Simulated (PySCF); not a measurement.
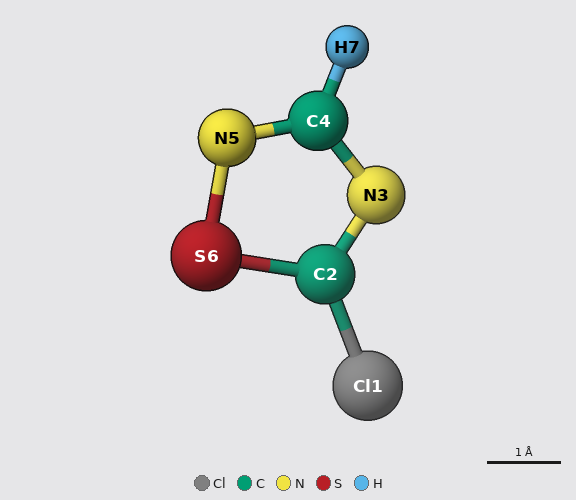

The view is orthographic, and the bar gives the scale. Computed geometry: PBE0-D3(BJ)/def2-SVP optimisation. No frequency run is at hand to confirm it as a minimum.

Give an XYZ file in the frame of the picture: x to the right, y up, z towards the viewer, origin at the mean of the atomic positions.

```xyz
7
C2HClN2S
Cl   0.80  -2.52  -0.71
C    0.21  -0.99  -0.25
N    0.91   0.10  -0.25
C    0.12   1.12   0.18
N   -1.13   0.89   0.50
S   -1.42  -0.73   0.27
H    0.52   2.13   0.26
```

The PBE0-D3(BJ)/def2-SVP geometry optimisation behind this (7 atoms in its input) needed 13 s of wall time on one thread (processor not recorded).
